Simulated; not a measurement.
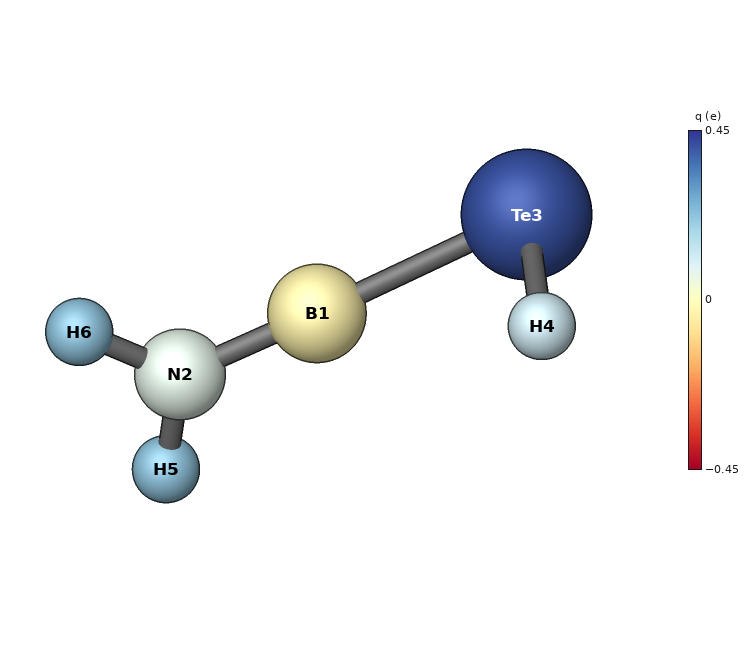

Atoms are coloured by their Mulliken charges. The species has charge +1 and is a spin singlet. The computed structure is the end point of a PBE-D4/def2-SVP optimisation. No frequency run is at hand to confirm it as a minimum. Properties computed with RKS PBE-D4/def2-SVP, core potentials on Te.

> Which atom carries the highest charge (most positive or least negative)?

Te3 (0.41 e).

> And the lowest?

B1 (−0.03 e).

Give the Mulliken charges atom by atom.

```tsv
atom	value (e)
B1	−0.03
N2	0.07
Te3	0.41
H4	0.11
H5	0.22
H6	0.22
```

Mulliken values depend strongly on the basis set and can even reverse the polarity of a bond.

Timing: the run behind this (6 atoms in its input) took 18 s of wall time on 2 threads of Arm Neoverse V1. The host was shared, so the time is rough. The program was a development build.
